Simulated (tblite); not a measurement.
C$_{3}$H$_{5}$FGeO: geometry relaxation (part 1 of 2)

The run: geometry relaxation of C$_{3}$H$_{5}$FGeO, SMILES CC1=[C](F)[GeH2][O]1. Method and program: GFN2-xTB geometry optimisation, gas phase (tblite 0.8.0).

It belongs to a series of runs on one base structure; here: H on C replaced by CH3.

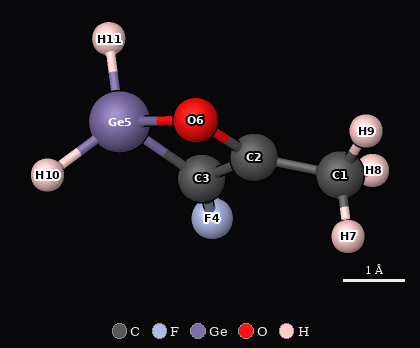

Fig. 1: The input geometry (ball-and-stick view, seen at a tilt; atoms are numbered from 1 in the order of the input). Sticks mark near contacts.

## The input
```
{"job": {"kind": "relax", "xc": "GFN2-xTB", "basis": "xTB"}, "charge": 0, "multiplicity": 1}
C     -1.849900    -0.119500     0.104100
C     -0.379100    -0.181600     0.006300
C      0.599900     0.771100     0.262500
F      0.540500     2.083100     0.625300
Ge     1.936600    -0.309100    -0.278400
O      0.502800    -1.304500    -0.249600
H     -2.171800    -0.247200     1.157000
H     -2.206400     0.873300    -0.259600
H     -2.299600    -0.924100    -0.514600
H      2.933600    -0.650400     0.852300
H      2.398800     0.011700    -1.731300
```

The first line tells a small driver script what to run in tblite; the rest is the geometry in Å.

Launch command:
```bash
OMP_NUM_THREADS=1 python <driver script> task.json out
```

## What the program printed
```
step      E/eV     max force
  0    -533.99182    3.760
  1    -534.36123    1.382
  2    -534.45071    1.101
  3    -534.54648    0.876
  4    -534.58913    0.721
  5    -534.64808    0.732
  6    -534.69053    0.763
  7    -534.74150    0.643
  8    -534.77035    0.542
  9    -534.78566    0.328
 10    -534.79287    0.306
 11    -534.79949    0.341
 12    -534.80574    0.260
 13    -534.80864    0.100
 14    -534.80966    0.082
 15    -534.81067    0.113
 16    -534.81194    0.137
 17    -534.81314    0.094
 18    -534.81401    0.084
 19    -534.81475    0.069
 20    -534.81560    0.115
 21    -534.81665    0.123
 22    -534.81772    0.087
 23    -534.81857    0.087
 24    -534.81921    0.067
 25    -534.81972    0.075
 26    -534.82008    0.047
 27    -534.82029    0.042
 28    -534.82045    0.040
 29    -534.82064    0.039
 30    -534.82088    0.047
 31    -534.82114    0.052
 32    -534.82142    0.058
 33    -534.82176    0.053
 34    -534.82224    0.059
 35    -534.82287    0.075
 36    -534.82351    0.061
 37    -534.82399    0.065
 38    -534.82439    0.072
 39    -534.82486    0.074
 40    -534.82539    0.068
 41    -534.82584    0.056
 42    -534.82611    0.036
 43    -534.82625    0.029
 44    -534.82638    0.030
 45    -534.82656    0.037
 46    -534.82678    0.040
 47    -534.82700    0.047
 48    -534.82716    0.030
 49    -534.82726    0.027
 50    -534.82735    0.028
 51    -534.82750    0.035
 52    -534.82769    0.041
 53    -534.82787    0.034
 54    -534.82804    0.039
 55    -534.82824    0.041
 56    -534.82859    0.068
 57    -534.82919    0.092
 58    -534.83005    0.119
 59    -534.83031    0.168
 60    -534.83195    0.101
 61    -534.83278    0.074
 62    -534.83495    0.178
 63    -534.83600    0.120
 64    -534.83752    0.102
 65    -534.83851    0.080
 66    -534.83870    0.053
 67    -534.83893    0.044
 68    -534.83930    0.060
 69    -534.83955    0.053
 70    -534.83993    0.037
 71    -534.84006    0.033
 72    -534.84014    0.025
 73    -534.84021    0.028
 74    -534.84033    0.026
 75    -534.84044    0.027
 76    -534.84053    0.021
 77    -534.84060    0.016
 78    -534.84064    0.019
 79    -534.84066    0.011
 80    -534.84067    0.012
 81    -534.84068    0.005
```

## Trajectory as extended XYZ (Å, eV, eV/Å), 20 of the 82 frames kept, from step=0 to step=81
```
11
Properties=species:S:1:pos:R:3:forces:R:3 step=0 energy=-533.99182
C    -1.8499   -0.1195    0.1041   -0.4080  -0.4180  -0.3420
C    -0.3791   -0.1816    0.0063    2.9610   1.7790   0.8720
C     0.5999    0.7711    0.2625   -3.4640   1.1810   0.5570
F     0.5405    2.0831    0.6253   -0.7400  -0.0970  -0.1180
Ge    1.9366   -0.3091   -0.2784    3.6160  -0.7140  -0.7420
O     0.5028   -1.3045   -0.2496   -2.5200  -0.7710  -0.3770
H    -2.1718   -0.2472    1.1570    0.1390   0.0240  -0.5700
H    -2.2064    0.8733   -0.2596    0.3290  -0.7510   0.3020
H    -2.2996   -0.9241   -0.5146    0.1800   0.4880   0.4320
H     2.9336   -0.6504    0.8523   -0.0930  -0.2300  -0.6650
H     2.3988    0.0117   -1.7313    0.0000  -0.4910   0.6500
11
Properties=species:S:1:pos:R:3:forces:R:3 step=4 energy=-534.58913
C    -1.8202   -0.1332    0.0994   -0.1240   0.0420   0.0800
C    -0.3384   -0.1490    0.0489    0.2220   0.3840   0.0260
C     0.5725    0.8156    0.2699   -0.1590   0.2040   0.0720
F     0.4531    2.1211    0.6284   -0.4430  -0.1010  -0.0610
Ge    2.0269   -0.2988   -0.2845   -0.6760   0.1240   0.2170
O     0.3666   -1.2912   -0.2781    0.3300   0.2210  -0.1640
H    -2.1616   -0.2511    1.1213   -0.0160  -0.1120   0.2500
H    -2.1844    0.8276   -0.2439    0.0210   0.2080  -0.0850
H    -2.2836   -0.9095   -0.4987    0.2340  -0.1800  -0.0910
H     2.9572   -0.6912    0.8125    0.3340  -0.4270  -0.1250
H     2.4171   -0.0378   -1.7012    0.2760  -0.3630  -0.1170
11
Properties=species:S:1:pos:R:3:forces:R:3 step=9 energy=-534.78566
C    -1.8188   -0.1226    0.1197    0.0470   0.0040  -0.0350
C    -0.3394   -0.0883    0.0613    0.0360  -0.0780  -0.0890
C     0.5329    0.8984    0.2960    0.0590  -0.0150  -0.0280
F     0.2664    2.1776    0.6332    0.0250   0.0280   0.0450
Ge    1.9920   -0.2698   -0.2521    0.2230   0.2390  -0.0220
O     0.3705   -1.2059   -0.3242    0.0250  -0.0440   0.1630
H    -2.1566   -0.2794    1.1460   -0.0020   0.0510  -0.1030
H    -2.1771    0.8387   -0.2456   -0.2000  -0.0770   0.1040
H    -2.1933   -0.9329   -0.5016    0.0060   0.0440   0.0200
H     3.0312   -0.8325    0.7209   -0.2290  -0.0690  -0.1590
H     2.4976   -0.1806   -1.6795    0.0110  -0.0820   0.1040
11
Properties=species:S:1:pos:R:3:forces:R:3 step=13 energy=-534.80864
C    -1.8132   -0.1202    0.1156    0.0000  -0.0310  -0.0180
C    -0.3322   -0.0860    0.0504    0.0120   0.0610   0.0780
C     0.5296    0.9100    0.2950   -0.0060   0.0510  -0.0310
F     0.2504    2.1852    0.6399    0.0600   0.0050  -0.0120
Ge    2.0114   -0.2268   -0.2497   -0.0850   0.0100   0.0030
O     0.3892   -1.1994   -0.3022    0.0130   0.0570   0.0210
H    -2.1550   -0.2770    1.1383    0.0580  -0.0410   0.0100
H    -2.2117    0.8316   -0.2305   -0.0140  -0.0290  -0.0060
H    -2.1809   -0.9328   -0.5023   -0.0450  -0.0300  -0.0370
H     3.0045   -0.8681    0.6861   -0.0210  -0.0700   0.0670
H     2.5134   -0.2137   -1.6665    0.0280   0.0160  -0.0750
11
Properties=species:S:1:pos:R:3:forces:R:3 step=17 energy=-534.81314
C    -1.8135   -0.1265    0.1127   -0.0100   0.0080   0.0340
C    -0.3318   -0.0772    0.0592   -0.0170   0.0020  -0.0810
C     0.5297    0.9218    0.2878    0.0110   0.0170  -0.0080
F     0.2634    2.1950    0.6400    0.0160   0.0820  -0.0020
Ge    2.0081   -0.2212   -0.2519    0.0790  -0.0470  -0.0180
O     0.3930   -1.1891   -0.2925   -0.0380  -0.0170  -0.0160
H    -2.1432   -0.2867    1.1381   -0.0190  -0.0570   0.0180
H    -2.2217    0.8228   -0.2286   -0.0020  -0.0090   0.0020
H    -2.1867   -0.9372   -0.5084    0.0610   0.0070   0.0250
H     2.9888   -0.8858    0.6933   -0.0630   0.0000  -0.0060
H     2.5193   -0.2132   -1.6758   -0.0160   0.0160   0.0520
11
Properties=species:S:1:pos:R:3:forces:R:3 step=21 energy=-534.81665
C    -1.8132   -0.1295    0.1175    0.0260   0.0110  -0.0060
C    -0.3319   -0.0622    0.0516    0.0130   0.0300   0.0430
C     0.5314    0.9382    0.2783    0.0160  -0.0230  -0.0280
F     0.2754    2.2163    0.6361    0.0270  -0.0890  -0.0620
Ge    2.0121   -0.2204   -0.2535   -0.1120   0.0320   0.0380
O     0.3893   -1.1788   -0.2903    0.0050   0.0370  -0.0590
H    -2.1368   -0.3100    1.1424    0.0030   0.0010  -0.0170
H    -2.2342    0.8134   -0.2237   -0.0330   0.0120   0.0510
H    -2.1737   -0.9417   -0.5084    0.0440  -0.0150   0.0060
H     2.9619   -0.9087    0.6968    0.0020  -0.0060   0.0280
H     2.5250   -0.2140   -1.6727    0.0100   0.0080   0.0060
11
Properties=species:S:1:pos:R:3:forces:R:3 step=26 energy=-534.82008
C    -1.8109   -0.1303    0.1221   -0.0150  -0.0080   0.0080
C    -0.3332   -0.0477    0.0512   -0.0010  -0.0190  -0.0310
C     0.5369    0.9477    0.2631    0.0000   0.0040   0.0130
F     0.2968    2.2259    0.6178   -0.0140   0.0350   0.0000
Ge    2.0036   -0.2224   -0.2514    0.0420  -0.0120  -0.0160
O     0.3825   -1.1651   -0.3057   -0.0130  -0.0270  -0.0120
H    -2.1296   -0.3318    1.1438    0.0020   0.0090   0.0260
H    -2.2537    0.8074   -0.2046   -0.0150   0.0010   0.0250
H    -2.1499   -0.9482   -0.5080   -0.0120   0.0100  -0.0250
H     2.9323   -0.9252    0.7100   -0.0060   0.0120   0.0110
H     2.5307   -0.2077   -1.6644    0.0300  -0.0060   0.0020
11
Properties=species:S:1:pos:R:3:forces:R:3 step=30 energy=-534.82088
C    -1.8123   -0.1319    0.1246    0.0120   0.0080   0.0020
C    -0.3336   -0.0461    0.0465   -0.0060   0.0200  -0.0010
C     0.5370    0.9496    0.2614   -0.0050  -0.0120  -0.0140
F     0.2976    2.2313    0.6115   -0.0040  -0.0450  -0.0120
Ge    2.0062   -0.2231   -0.2532   -0.0360   0.0100   0.0040
O     0.3799   -1.1641   -0.3130    0.0110   0.0270   0.0020
H    -2.1259   -0.3350    1.1484    0.0150  -0.0290  -0.0140
H    -2.2628    0.8060   -0.1922    0.0120  -0.0010   0.0040
H    -2.1473   -0.9467   -0.5129   -0.0320   0.0230   0.0230
H     2.9249   -0.9279    0.7156    0.0020   0.0080   0.0100
H     2.5417   -0.2095   -1.6627    0.0300  -0.0080  -0.0040
11
Properties=species:S:1:pos:R:3:forces:R:3 step=34 energy=-534.82224
C    -1.8132   -0.1321    0.1300   -0.0190   0.0090  -0.0090
C    -0.3367   -0.0417    0.0358    0.0070  -0.0450   0.0160
C     0.5372    0.9489    0.2532   -0.0040   0.0230  -0.0410
F     0.2987    2.2298    0.5975   -0.0110   0.0510   0.0270
Ge    2.0043   -0.2252   -0.2574    0.0480  -0.0090  -0.0100
O     0.3766   -1.1593   -0.3273    0.0010  -0.0370  -0.0180
H    -2.1138   -0.3513    1.1543    0.0180  -0.0320  -0.0080
H    -2.2733    0.8059   -0.1685    0.0170   0.0500   0.0050
H    -2.1576   -0.9357   -0.5152   -0.0190  -0.0180   0.0130
H     2.9118   -0.9238    0.7316   -0.0270   0.0200  -0.0250
H     2.5715   -0.2129   -1.6598   -0.0110  -0.0130   0.0500
11
Properties=species:S:1:pos:R:3:forces:R:3 step=38 energy=-534.82439
C    -1.8159   -0.1305    0.1369    0.0190  -0.0310   0.0020
C    -0.3390   -0.0404    0.0215    0.0000   0.0080  -0.0240
C     0.5338    0.9549    0.2270   -0.0260   0.0090  -0.0420
F     0.2944    2.2348    0.5817    0.0040  -0.0200   0.0090
Ge    2.0064   -0.2243   -0.2641   -0.0430   0.0240   0.0190
O     0.3736   -1.1555   -0.3524    0.0060   0.0060   0.0090
H    -2.0894   -0.3870    1.1601   -0.0110   0.0270   0.0130
H    -2.2836    0.8159   -0.1275    0.0570  -0.0140   0.0420
H    -2.1786   -0.9211   -0.5148    0.0100   0.0050  -0.0370
H     2.8841   -0.9174    0.7489    0.0000  -0.0070   0.0190
H     2.6196   -0.2268   -1.6432   -0.0170  -0.0070  -0.0110
11
Properties=species:S:1:pos:R:3:forces:R:3 step=43 energy=-534.82625
C    -1.8147   -0.1362    0.1441   -0.0010   0.0100   0.0080
C    -0.3421   -0.0410    0.0043    0.0110  -0.0090   0.0140
C     0.5253    0.9622    0.1906    0.0170   0.0010   0.0040
F     0.2923    2.2349    0.5707   -0.0270   0.0070  -0.0050
Ge    2.0028   -0.2204   -0.2666    0.0270  -0.0070  -0.0090
O     0.3724   -1.1528   -0.3728    0.0100  -0.0090   0.0010
H    -2.0705   -0.4126    1.1670   -0.0010  -0.0190  -0.0040
H    -2.2754    0.8223   -0.0804   -0.0060   0.0070  -0.0010
H    -2.1943   -0.9056   -0.5237    0.0090   0.0200  -0.0080
H     2.8570   -0.9093    0.7707   -0.0160   0.0050   0.0110
H     2.6525   -0.2387   -1.6299   -0.0230  -0.0060  -0.0110
```

Time and hardware: the GFN2-xTB geometry optimisation behind this (11 atoms in its input) took 1.1 s of wall time on one thread of Intel Xeon at 2.5 GHz, with a peak memory of 0.18 GiB. The host was shared, so the time is rough.
